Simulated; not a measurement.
# Sn: single-point calculation

Sn (P6₃/mmc, 4 atoms in the cell), computed with DFT PBEsol, scalar-relativistic, plane waves, PAW, no spin polarisation.

The structure was built on a prototype by a generator; it need not be a known phase. It belongs to a series of runs on one base structure; here: the reference on a denser mesh.

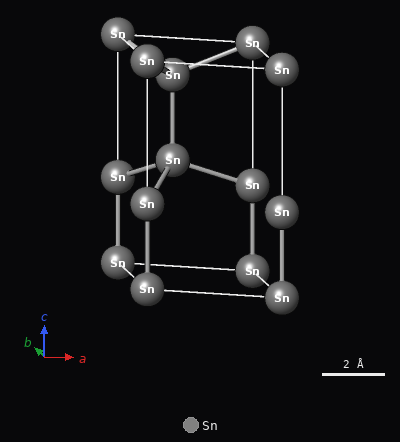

Figure 1. The input geometry (ball-and-stick view of the cell of the calculation, seen slightly off an axis). Near neighbours in the crystal (not all of them lie inside the picture): Sn has 4 Sn at 2.83 to 2.84 Å.

Results in brief

```csv
quantity,value
outcome,converged
space group (tolerance 0.01 Å),P6₃/mmc (194)
electrons treated,56
free energy,−23798.9554 eV
Fermi energy,7.498 eV
gap on the k-point mesh,none (metallic)
pressure,0.00 GPa
largest force (length of the vector),0.002 eV/Å
hardware,"1 thread of Arm Neoverse N1, 16 GiB of memory available, shared host"
wall time,3.6 min
peak memory,1.1 GiB
```

Input
```yaml
crystal:
  lattice:
    - [4.6107428372, 2.911e-07, 0.0]
    - [-2.3053716707, 3.9930202818, 0.0]
    - [0.0, 0.0, 7.5781872968]
  atoms:
    - { symbol: Sn, position: [0.0, 0.0, 0.0001138526] }
    - { symbol: Sn, position: [0.0, 0.0, 0.3748861474] }
    - { symbol: Sn, position: [0.3333333333, 0.6666666667, 0.5001138526] }
    - { symbol: Sn, position: [0.3333333333, 0.6666666667, 0.8748861474] }
basis:
  ecutwfc: 420
kpoints:
  mp_grid: { grid: [21, 21, 12] }
hamiltonian:
  xc: pbesol
scf:
  occupations: { method: gaussian, width: 0.1 }
output:
  forces: true
  stress: true
  eigenvalues: true
```

Run as:
```bash
dft run input.yaml --threads 1 --pin off --max-ram 2560MiB --backend cpu --events-out ev --progress --plain --runs-dir out
```

What the program printed
```
Engine: dft, aarch64-unknown-linux-gnu
Pseudopotentials: kind: paw
Pseudopotential: Sn, paw, valence charge 14, recommended cutoff 420 eV (normal), Sn.paw
Functional definition: PBEsol
  exchange = pbesol_x
  correlation = pbesol_c
Crystal: 4 atoms, lattice volume = 139.520 Å³
Basis set: ecut = 420 eV, 2743 PW (Γ), exchange–correlation on 64×64×108 points (8 copies of the dense FFT grid, shifted against one another)
Bands: 34, of which v1, the nominal top of the filled ones, is band 28 counted from 1 (27 counted from 0)
Symmetry: 24 space group operations
Space group: P63/mmc (ITA 194), of the structure as read, at distance tolerance 5.2e-5 Å
k-points: 336 of 5292
Non-local potential: Sn, projectors of the file, l = 0: 2, l = 1: 2, l = 2: 2, l = 3: 2
PAW form: soft (Blöchl's): semilocal exchange-correlation on the pseudo side does not see the compensation charge
PAW frozen core: Sn, regenerated for the run's functional, and the local potential with it (the file was generated under x = pbe(κ = 0.804, μ = 0.2195149727645171), c = pbe(β = 0.06672455060314922))
PAW one-centre angular grid: Sn, 590 points (default); XC on 64 Gauss nodes
Initial density: superposition of atomic densities (neutral atoms: chi_scale 0, normalization atom), corrected by the library's trained network
Initial wavefunctions: pseudopotential atomic-orbital guess
Functional: x = pbesol(κ = 0.804, μ = 0.12345679012345678), c = pbesol(β = 0.046)
SCF iter   1: F=—  HF=-23798.959714 eV  |F-HF|=—  |Δ(HF+E_count)|=         —  Δρ=2.61e-3  dr2=8.61e-3  ethr=1.77e-3  ⟨swp⟩=6.5  Hψ=51837  notcnv=0
preconditioner: auto → Kerker (q_TF=auto, 2.343 Å⁻¹)  [metal: Δε(μ)=0.041 eV  Ē_g=19.261 eV  σ=0.100 eV  W_gap=0.22  n_scr=34 (ndim 8)  ℏωp=23.5 eV  f_vac=0.094  D(μ)=0.20/eV (n_scr^D=0)]
SCF iter   2: F=—  HF=-23798.955723 eV  |F-HF|=—  |Δ(HF+E_count)|=   3.99e-3  Δρ=1.20e-3  dr2=2.69e-3  ethr=1.54e-5  ⟨swp⟩=2.4  Hψ=23164  notcnv=0
SCF iter   3: F=—  HF=-23798.955288 eV  |F-HF|=—  |Δ(HF+E_count)|=   4.36e-4  Δρ=3.62e-4  dr2=5.09e-4  ethr=4.80e-6  ⟨swp⟩=2.0  Hψ=20145  notcnv=0
SCF iter   4: F=—  HF=-23798.955372 eV  |F-HF|=—  |Δ(HF+E_count)|=   8.45e-5  Δρ=1.18e-4  dr2=5.44e-5  ethr=9.09e-7  ⟨swp⟩=2.0  Hψ=13679  notcnv=0
SCF iter   5: F=—  HF=-23798.955405 eV  |F-HF|=—  |Δ(HF+E_count)|=   3.26e-5  Δρ=5.30e-5  dr2=4.82e-6  ethr=9.72e-8  ⟨swp⟩=2.9  Hψ=20273  notcnv=0
SCF iter   6: F=—  HF=-23798.955408 eV  |F-HF|=—  |Δ(HF+E_count)|=   3.00e-6  Δρ=1.84e-5  dr2=9.23e-7  ethr=8.60e-9  ⟨swp⟩=2.0  Hψ=20380  notcnv=0
SCF iter   7: F=—  HF=-23798.955409 eV  |F-HF|=—  |Δ(HF+E_count)|=   8.40e-7  Δρ=8.87e-6  dr2=1.68e-7  ethr=1.65e-9  ⟨swp⟩=2.3  Hψ=19817  notcnv=0
SCF iter   8: F=-23798.955409 eV  HF=-23798.955409 eV  |F-HF|=2.68e-9  |Δ(HF+E_count)|=   1.39e-7  Δρ=3.47e-6  dr2=1.59e-8  ethr=1.79e-10  ⟨swp⟩=9.6  Hψ=48193  notcnv=0
SCF 1 converged in 8 iterations: F = -23798.955409 eV  dr2 = 1.59e-8
  greatest PAW one-centre occupation: 0.991 electrons in one spin orbital (limit 2), on the Sn atom at site 3 (counted from 0), in its partial waves of l = 2
```

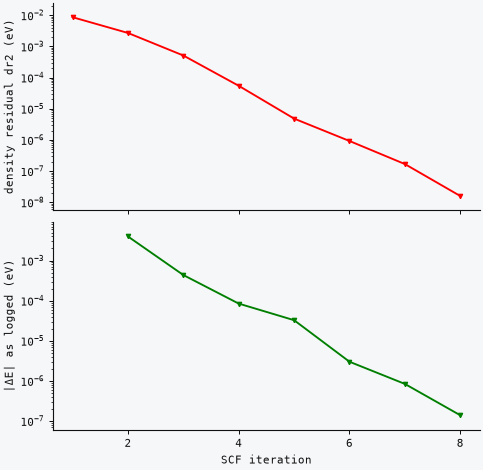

Figure 2. Convergence of the self-consistent field: density residual dr2 and size of the energy change against the SCF iteration. The residual falls at every step.

```
SCF converged after 8 iterations
Free energy (F): -23798.955409 eV
Harris-Foulkes:  -23798.955409 eV  (|F-HF|=2.68e-9)
Internal energy: -23798.954404 eV  (E = F + TS)
E sigma→0 (E₀):  -23798.954907 eV
Entropy (-TS):   -0.001005 eV (-0.251 meV/atom)
Fermi energy:    7.498337 eV
--- Per-component energies (eV) ---
  E_band       = -514.745215
  E_kinetic    = 750.162360
  E_local      = -4673.626149  (includes V_loc(G=0)·N_el)
  E_nonlocal   = -120.778497
  E_hartree    = 2671.675518
  E_xc         = -1514.543187
  E_vxc        = -385.103811  (∫ρ·V_xc dr)
  E_paw        = -16266.380194  (= ΣΔE_a)
  E_vpaw       = -1428.742521  (= ΣTr[D̂ρ^β])
  E_aug_tail   = -0.000002  (compensation charges beyond the density's cutoff)
  E_ewald      = -4646.603612
  E_core_change = 1.139359  (= ΣΔE_core)
  E_smearing   = -0.001005  (= −TS)
  E_closure    = -0.000000  (closes the sum)
  Σ components = -23798.955409   (vs F -23798.955409, Δ=0.00e0)
--- Forces (eV/Å), atoms counted from 1 ---
  atom   1  Sn    -0.00000000     0.00000000     0.00247414
  atom   2  Sn    -0.00000000     0.00000000    -0.00247414
  atom   3  Sn     0.00000000    -0.00000000     0.00247414
  atom   4  Sn     0.00000000    -0.00000000    -0.00247414
  max |Σ_I F_I| component: 1.85e-17 eV/Å
--- Stress (GPa, compression-positive) ---
       -0.005330      -0.000000       0.000000
       -0.000000      -0.005330       0.000000
        0.000000       0.000000       0.009415
  P = ⅓ Tr σ = -0.0004 GPa (-0.004 kbar)
--- Band table (eV; the first three rows and the last of 336) ---
  k-point 0: bands = ["-14.2161", "-14.2161", "-14.1652", "-14.1644", "-14.1644", "-14.1418", "-14.1191", "-14.1191", "-14.0480", "-14.0480", "-13.8797", "-13.8797", "-13.8532", "-13.8239", "-13.8239", "-13.8236", "-13.8074", "-13.8074", "-13.7593", "-13.7593", "-3.0850", "-1.5066", "1.1847", "6.2953", "6.2953", "6.6572", "7.1373", "7.4278", "7.6097", "7.6097", "9.3946", "9.3946", "9.7728", "11.2276"]
  k-point 1: bands = ["-14.2154", "-14.2154", "-14.1659", "-14.1659", "-14.1647", "-14.1421", "-14.1174", "-14.1174", "-14.0492", "-14.0492", "-13.8786", "-13.8786", "-13.8527", "-13.8256", "-13.8256", "-13.8242", "-13.8056", "-13.8056", "-13.7599", "-13.7599", "-3.0685", "-1.5606", "1.2722", "6.3105", "6.3105", "6.3244", "7.1551", "7.5706", "7.5706", "7.6987", "9.4343", "9.4343", "9.7685", "11.1888"]
  k-point 2: bands = ["-14.2135", "-14.2135", "-14.1700", "-14.1700", "-14.1633", "-14.1431", "-14.1128", "-14.1128", "-14.0528", "-14.0528", "-13.8757", "-13.8757", "-13.8515", "-13.8297", "-13.8297", "-13.8259", "-13.8014", "-13.8014", "-13.7618", "-13.7618", "-3.0191", "-1.7038", "1.5153", "5.7537", "6.3561", "6.3561", "7.2085", "7.4644", "7.4644", "8.0386", "9.5434", "9.5434", "9.8314", "11.0800"]
  k-point 335: bands = ["-14.2403", "-14.2403", "-14.2085", "-14.2085", "-14.1087", "-14.1087", "-14.0183", "-14.0183", "-13.9877", "-13.9877", "-13.9641", "-13.9641", "-13.9135", "-13.9135", "-13.8696", "-13.8696", "-13.7598", "-13.7598", "-13.7277", "-13.7277", "-0.6985", "-0.6985", "0.6047", "0.6047", "4.1791", "4.1791", "5.8705", "5.8705", "8.4480", "8.4480", "10.9906", "10.9906", "12.0660", "12.0660"]
```

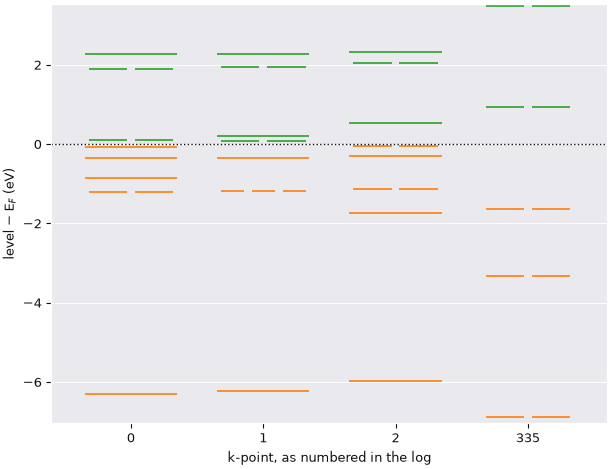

Figure 3. Kohn–Sham levels near the Fermi level (dotted) at the few k-points that the log prints; levels within 0.02 eV of each other stand side by side. The system is metallic on the full mesh.
